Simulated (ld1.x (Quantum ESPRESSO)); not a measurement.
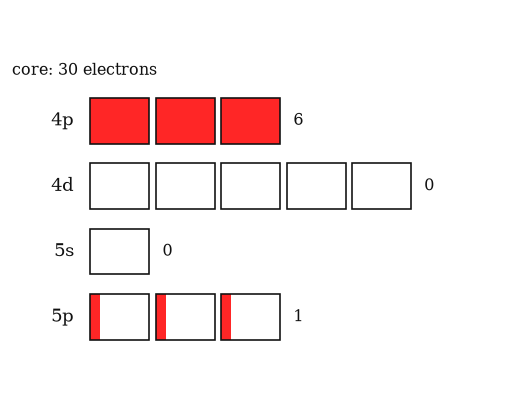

The valence shells of the reference configuration: a box for each of the 2l + 1 orbitals, shaded by the share of the shell that is filled, with the electron count at the right.

Pseudopotential generation: Rb (part 1 of 2)

System: rubidium (Rb, Z = 37), core [Ar] 3d10 4s2, reference valence 4p6 4d0 5s0 5p1, valence charge 7.
Method: PAW potential, Wu–Cohen, scalar-relativistic, made with ld1.x (Quantum ESPRESSO) 7.5.

**Input file**
```
 &input
   title='Rb', zed=37., rel=1, dft='WC', iswitch=3,
   config='[Kr] 4d0 5s0 5p1',
   nld=3, rlderiv=5.00, eminld=-3.0, emaxld=5.0, deld=0.02
 /
 &inputp
   pseudotype=3, lpaw=.true., tm=.true., lloc=-2, rcloc=2.55,
   nlcc=.true., rcore=1.25,
   which_augfun='BESSEL', rmatch_augfun=2.35,
   file_pseudopw='Rb.UPF', file_wfcaegen='ae.wfc', file_wfcncgen='nc.wfc', file_beta='beta', file_chi='chi', file_wfcusgen='us.wfc'
 /
6
5S  1  0   0.00   0.00  3.40  3.90  0.0
5S  1  0   0.00   0.75  3.40  3.90  0.0
4P  2  1   6.00   0.00  2.30  2.70  0.0
5P  3  1   1.00   0.00  2.30  2.70  0.0
4D  3  2   0.00   0.00  3.75  4.60  0.0
4D  3  2   0.00   4.95  3.75  4.60  0.0
 &test
   configts(1)='4p6 4d0 5s0 5p1'
 /
```

**Input of the test run**
```
 &input
   title='Rb', zed=37., rel=1, dft='WC', iswitch=2,
   config='[Kr] 4d0 5s0 5p1'
 /
 &test
   file_pseudo='Rb.UPF', nconf=7,
   configts(1)='4p6 4d0 5s0 5p1',
   configts(2)='4p6 4d0 5s1 5p0',
   configts(3)='4p6 4d0 5s0 5p0',
   configts(4)='4p6 4d0 5s0.5 5p0',
   configts(5)='4p6 4d1 5s0 5p0',
   configts(6)='4p6 4d0.5 5s0.5 5p0',
   configts(7)='4p5 4d0 5s1 5p0'
 /
```

Hardware: 1 CPU thread, shared host.

Run as:
```bash
ld1.x < Rb.in > Rb.out
```

**Log**
```
     Program LD1 v.7.5
     --------------------------- All-electron run ----------------------------

     Rb
     scalar relativistic calculation

     atomic number is 37.00
     dft =WC   lsd =0 sic =0 latt =0  beta=0.20 tr2=1.0E-14
     Exchange-correlation= WC
                           (   1   4  11   4   0   0   0)
     mesh =1219 r(mesh) = 100.89517 a.u. xmin = -7.00 dx = 0.01250
     1 Ry =  13.60569312 eV, c = 137.03599908

     n l     nl                  e(Ry)          e(Ha)          e(eV)
     1 0     1S 1( 2.00)     -1104.8612      -552.4306    -15032.4028
     2 0     2S 1( 2.00)      -147.6793       -73.8396     -2009.2791
     2 1     2P 1( 6.00)      -130.9694       -65.4847     -1781.9296
     3 0     3S 1( 2.00)       -21.9922       -10.9961      -299.2186
     3 1     3P 1( 6.00)       -16.6322        -8.3161      -226.2929
     4 0     4S 1( 2.00)        -2.4572        -1.2286       -33.4316
     4 1     4P 1( 6.00)        -1.2827        -0.6414       -17.4524
     3 2     3D 1(10.00)        -7.7556        -3.8778      -105.5208
     4 2     4D 1( 0.00)        -0.0424        -0.0212        -0.5774
     5 0     5S 1( 0.00)        -0.2053        -0.1027        -2.7934
     5 1     5P 1( 1.00)        -0.0967        -0.0484        -1.3159

     final scf error:  8.4E-15 reached in  38 iterations

     Etot =   -5961.179168 Ry,   -2980.589584 Ha,  -81105.974412 eV

     Ekin =    6105.149169 Ry,    3052.574585 Ha,   83064.786064 eV
     Encl =  -14364.000052 Ry,   -7182.000026 Ha, -195432.176720 eV
     Eh   =    2497.818536 Ry,    1248.909268 Ha,   33984.552480 eV
     Exc  =    -200.146822 Ry,    -100.073411 Ha,   -2723.136237 eV

     normalization and overlap integrals

     s(1S/1S) =  1.000000  <r> =   0.0403  <r2> =    0.0022  r(max) =   0.0264
     s(2S/2S) =  1.000000  <r> =   0.1779  <r2> =    0.0373  r(max) =   0.1498
     s(2P/2P) =  1.000000  <r> =   0.1551  <r2> =    0.0294  r(max) =   0.1196
     s(3S/3S) =  1.000000  <r> =   0.5109  <r2> =    0.2998  r(max) =   0.4500
     s(3P/3P) =  1.000000  <r> =   0.5190  <r2> =    0.3148  r(max) =   0.4444
     s(4S/4S) =  1.000000  <r> =   1.4529  <r2> =    2.4077  r(max) =   1.2543
     s(4P/4P) =  1.000000  <r> =   1.7151  <r2> =    3.4097  r(max) =   1.4213
     s(3D/3D) =  1.000000  <r> =   0.5255  <r2> =    0.3385  r(max) =   0.3922
     s(4D/4D) =  1.000000  <r> =   7.1012  <r2> =   63.6095  r(max) =   6.6133
     s(5S/5S) =  1.000000  <r> =   5.2605  <r2> =   31.8985  r(max) =   4.4330
     s(5P/5P) =  1.000000  <r> =   7.3482  <r2> =   61.1842  r(max) =   6.5311

     ------------------------ End of All-electron run ------------------------

     --------------------- Generating PAW atomic setup --------------------

      Generating local potential from pseudized AE potential:
      Matching radius rcloc =   2.5500
      Enforcing V''(0)=0 (lloc=-2)

      Local pseudo, rcloc= 2.558 Estimated cut-off energy=     4.40 Ry

      Computing core charge for nlcc:

       r > 1.25 : true rho core
       r < 1.25 : rho core = a sin(br)/r    a=   3.53  b=   1.98

      Integrated core pseudo-charge :   3.73
      Wfc-us  5S rcutus= 3.912  Estimated cut-off energy=     8.01 Ry
      Wfc-us  5S rcutus= 3.912  Estimated cut-off energy=     4.84 Ry
      Wfc-us  4P rcutus= 2.689  Estimated cut-off energy=    11.64 Ry
      Wfc-us  5P rcutus= 2.689  Estimated cut-off energy=    21.40 Ry
      Wfc-us  4D rcutus= 4.545  Estimated cut-off energy=     5.29 Ry
      Wfc-us  4D rcutus= 4.545  Estimated cut-off energy=     7.92 Ry

     Required augmentation: BESSEL   radius:    2.350000
     Suggested rho cutoff for augmentation:  17.63 Ry

     Estimated PAW energy = -220.297285 Ryd

     The PAW screened D coefficients
     0.45067    -0.52602     0.00000     0.00000     0.00000     0.00000
    -0.52602     0.46976     0.00000     0.00000     0.00000     0.00000
     0.00000     0.00000    -1.05007    -0.17117     0.00000     0.00000
     0.00000     0.00000    -0.17117    -0.09092     0.00000     0.00000
     0.00000     0.00000     0.00000     0.00000    -0.02454    -0.04172
     0.00000     0.00000     0.00000     0.00000    -0.04172    -0.72780

     The PAW descreened D coefficients (US)
    -1.10689     0.50913     0.00000     0.00000     0.00000     0.00000
     0.50913     0.04868     0.00000     0.00000     0.00000     0.00000
     0.00000     0.00000    -0.41766    -0.25143     0.00000     0.00000
     0.00000     0.00000    -0.25143    -0.15788     0.00000     0.00000
     0.00000     0.00000     0.00000     0.00000     0.30729     0.56470
     0.00000     0.00000     0.00000     0.00000     0.56470    -3.92990

     ------------------- End of pseudopotential generation -------------------

     --------------------------- All-electron run ----------------------------

     Rb
     scalar relativistic calculation

     atomic number is 37.00
     dft = SLA  PW   WCX  PBC   lsd =0 sic =0 latt =0  beta=0.20 tr2=1.0E-14
     Exchange-correlation=  SLA  PW   WCX  PBC
                           (   1   4  11   4   0   0   0)
     mesh =1219 r(mesh) = 100.89517 a.u. xmin = -7.00 dx = 0.01250
     1 Ry =  13.60569312 eV, c = 137.03599908

     n l     nl                  e(Ry)          e(Ha)          e(eV)
     1 0     1S 1( 2.00)     -1104.8612      -552.4306    -15032.4028
     2 0     2S 1( 2.00)      -147.6793       -73.8396     -2009.2791
     2 1     2P 1( 6.00)      -130.9694       -65.4847     -1781.9296
     3 0     3S 1( 2.00)       -21.9922       -10.9961      -299.2186
     3 1     3P 1( 6.00)       -16.6322        -8.3161      -226.2929
     4 0     4S 1( 2.00)        -2.4572        -1.2286       -33.4316
     4 1     4P 1( 6.00)        -1.2827        -0.6414       -17.4524
     3 2     3D 1(10.00)        -7.7556        -3.8778      -105.5208
     4 2     4D 1( 0.00)        -0.0424        -0.0212        -0.5774
     5 0     5S 1( 0.00)        -0.2053        -0.1027        -2.7934
     5 1     5P 1( 1.00)        -0.0967        -0.0484        -1.3159

     final scf error:  8.4E-15 reached in  38 iterations

     Etot =   -5961.179168 Ry,   -2980.589584 Ha,  -81105.974412 eV

     Ekin =    6105.149169 Ry,    3052.574585 Ha,   83064.786064 eV
     Encl =  -14364.000052 Ry,   -7182.000026 Ha, -195432.176720 eV
     Eh   =    2497.818536 Ry,    1248.909268 Ha,   33984.552480 eV
     Exc  =    -200.146822 Ry,    -100.073411 Ha,   -2723.136237 eV

     normalization and overlap integrals

     s(1S/1S) =  1.000000  <r> =   0.0403  <r2> =    0.0022  r(max) =   0.0264
     s(2S/2S) =  1.000000  <r> =   0.1779  <r2> =    0.0373  r(max) =   0.1498
     s(2P/2P) =  1.000000  <r> =   0.1551  <r2> =    0.0294  r(max) =   0.1196
     s(3S/3S) =  1.000000  <r> =   0.5109  <r2> =    0.2998  r(max) =   0.4500
     s(3P/3P) =  1.000000  <r> =   0.5190  <r2> =    0.3148  r(max) =   0.4444
     s(4S/4S) =  1.000000  <r> =   1.4529  <r2> =    2.4077  r(max) =   1.2543
     s(4P/4P) =  1.000000  <r> =   1.7151  <r2> =    3.4097  r(max) =   1.4213
     s(3D/3D) =  1.000000  <r> =   0.5255  <r2> =    0.3385  r(max) =   0.3922
     s(4D/4D) =  1.000000  <r> =   7.1012  <r2> =   63.6095  r(max) =   6.6133
     s(5S/5S) =  1.000000  <r> =   5.2605  <r2> =   31.8985  r(max) =   4.4330
     s(5P/5P) =  1.000000  <r> =   7.3482  <r2> =   61.1842  r(max) =   6.5311

     ------------------------ End of All-electron run ------------------------

     Computing logarithmic derivative in   4.99207

       Warning: n=1, l=0 expected 0 nodes, found 1
       Setting wfc to zero for this iteration
       (This warning will only be printed once per wavefunction)

       Zero norm: self consistency problem; state:  3 (l=  0, j=0.0)
     Computing logarithmic derivative in   4.99207
     Computing the partial wave expansion
     R is outside the sphere for l=    0 j= 0.00
     R is outside the sphere for l=    0 j= 0.00
     R is outside the sphere for l=    1 j= 0.00
     R is outside the sphere for l=    1 j= 0.00
     R is outside the sphere for l=    2 j= 0.00
     R is outside the sphere for l=    2 j= 0.00

     ---------------------- Testing the pseudopotential ----------------------

     Rb
     scalar relativistic calculation

     atomic number is 37.00   valence charge is  7.00
     dft = SLA  PW   WCX  PBC   lsd =0 sic =0 latt =0  beta=0.20 tr2=1.0E-14
     mesh =1219 r(mesh) = 100.89517 xmin = -7.00 dx = 0.01250

     n l     nl             e AE (Ry)        e PS (Ry)    De AE-PS (Ry)
     2 1     4P   1( 6.00)       -1.28273       -1.28272       -0.00001
     3 2     4D   1( 0.00)       -0.04244       -0.04243       -0.00000
     1 0     5S   1( 0.00)       -0.20531       -0.20531        0.00000
     3 1     5P   1( 1.00)       -0.09672       -0.09672       -0.00000

     eps = 6.7E-15  iter =  4

     Etot =   -5961.179168 Ry,   -2980.589584 Ha,  -81105.974412 eV
     Etotps =  -220.297282 Ry,    -110.148641 Ha,   -2997.297209 eV

     Ekin =      51.979699 Ry,      25.989849 Ha,     707.219829 eV
     Encl =     -93.114222 Ry,     -46.557111 Ha,   -1266.883535 eV
     Ehrt =      20.984077 Ry,      10.492039 Ha,     285.502914 eV
     Ecxc =    -200.146835 Ry,    -100.073418 Ha,   -2723.136417 eV
     (Ecc =      -3.515692 Ry,      -1.757846 Ha,     -47.833433 eV)

     ---------------------- End of pseudopotential test ----------------------
```

**Output of the test run (extracts)**
```
     ---------------------- Testing the pseudopotential ----------------------

     Rb
     scalar relativistic calculation

     atomic number is 37.00   valence charge is  7.00
     dft =SLA  PW   WCX  PBC   lsd =0 sic =0 latt =0  beta=0.20 tr2=1.0E-14
     mesh =1219 r(mesh) = 100.89517 xmin = -7.00 dx = 0.01250

     n l     nl             e AE (Ry)        e PS (Ry)    De AE-PS (Ry)
     2 1     4P   1( 6.00)       -1.28273       -1.28272       -0.00001
     3 2     4D   1( 0.00)       -0.04244       -0.04243       -0.00000
     1 0     5S   1( 0.00)       -0.20531       -0.20531        0.00000
     3 1     5P   1( 1.00)       -0.09672       -0.09672       -0.00000

     eps = 6.7E-15  iter =  4

     Etot =   -5961.179168 Ry,   -2980.589584 Ha,  -81105.974412 eV
     Etotps =  -220.297282 Ry,    -110.148641 Ha,   -2997.297209 eV

     Ekin =      51.979699 Ry,      25.989849 Ha,     707.219829 eV
     Encl =     -93.114222 Ry,     -46.557111 Ha,   -1266.883535 eV
     Ehrt =      20.984077 Ry,      10.492039 Ha,     285.502914 eV
     Ecxc =    -200.146835 Ry,    -100.073418 Ha,   -2723.136417 eV
     (Ecc =      -3.515692 Ry,      -1.757846 Ha,     -47.833433 eV)

     ---------------------- End of pseudopotential test ----------------------

     ---------------------- Testing the pseudopotential ----------------------

     Rb
     scalar relativistic calculation

     atomic number is 37.00   valence charge is  7.00
     dft =SLA  PW   WCX  PBC   lsd =0 sic =0 latt =0  beta=0.20 tr2=1.0E-14
     mesh =1219 r(mesh) = 100.89517 xmin = -7.00 dx = 0.01250

     n l     nl             e AE (Ry)        e PS (Ry)    De AE-PS (Ry)
     2 1     4P   1( 6.00)       -1.17702       -1.59194        0.41492  !
     3 2     4D   1( 0.00)        0.00000        0.00000        0.00000
     1 0     5S   1( 1.00)       -0.16026       -0.27084        0.11058  !
     3 1     5P   1( 0.00)       -0.05336       -0.06201        0.00864  !

     eps = 1.6E-15  iter = 22

     Etot =   -5961.285614 Ry,   -2980.642807 Ha,  -81107.422688 eV
     Etotps =  -220.379260 Ry,    -110.189630 Ha,   -2998.412578 eV
     dEtot_ae =      -0.106446 Ry
     dEtot_ps =      -0.081978 Ry,   Delta E=      -0.024468 Ry

     Ekin =      51.481190 Ry,      25.740595 Ha,     700.437267 eV
     Encl =     -90.853214 Ry,     -45.426607 Ha,   -1236.120944 eV
     Ehrt =      18.998829 Ry,       9.499414 Ha,     258.492232 eV
     Ecxc =    -200.006064 Ry,    -100.003032 Ha,   -2721.221133 eV
     (Ecc =      -3.515692 Ry,      -1.757846 Ha,     -47.833433 eV)

     ---------------------- End of pseudopotential test ----------------------

     ---------------------- Testing the pseudopotential ----------------------

     Rb
     scalar relativistic calculation

     atomic number is 37.00   valence charge is  7.00
     dft =SLA  PW   WCX  PBC   lsd =0 sic =0 latt =0  beta=0.20 tr2=1.0E-14
     mesh =1219 r(mesh) = 100.89517 xmin = -7.00 dx = 0.01250

     n l     nl             e AE (Ry)        e PS (Ry)    De AE-PS (Ry)
     2 1     4P   1( 6.00)       -1.59158       -1.59194        0.00036
     3 2     4D   1( 0.00)       -0.26921       -0.26471       -0.00449
     1 0     5S   1( 0.00)       -0.43658       -0.43658        0.00000
     3 1     5P   1( 0.00)       -0.26016       -0.26020        0.00004

     eps = 4.3E-15  iter =  7

     Etot =   -5960.990322 Ry,   -2980.495161 Ha,  -81103.405025 eV
     Etotps =  -220.108422 Ry,    -110.054211 Ha,   -2994.727637 eV
     dEtot_ae =       0.188846 Ry
     dEtot_ps =       0.188860 Ry,   Delta E=      -0.000014 Ry

     Ekin =      51.752026 Ry,      25.876013 Ha,     704.122189 eV
     Encl =     -90.853212 Ry,     -45.426606 Ha,   -1236.120924 eV
     Ehrt =      18.998829 Ry,       9.499414 Ha,     258.492230 eV
     Ecxc =    -200.006064 Ry,    -100.003032 Ha,   -2721.221132 eV
     (Ecc =      -3.515692 Ry,      -1.757846 Ha,     -47.833433 eV)

     ---------------------- End of pseudopotential test ----------------------
```

(Continued in part 2.) Outcome of the run: generated, but the overlap operator is not positive, so unusable; ld1.x warns of wrong node counts.

The run behind this took 4.1 s (wall time) on one thread (processor not recorded).
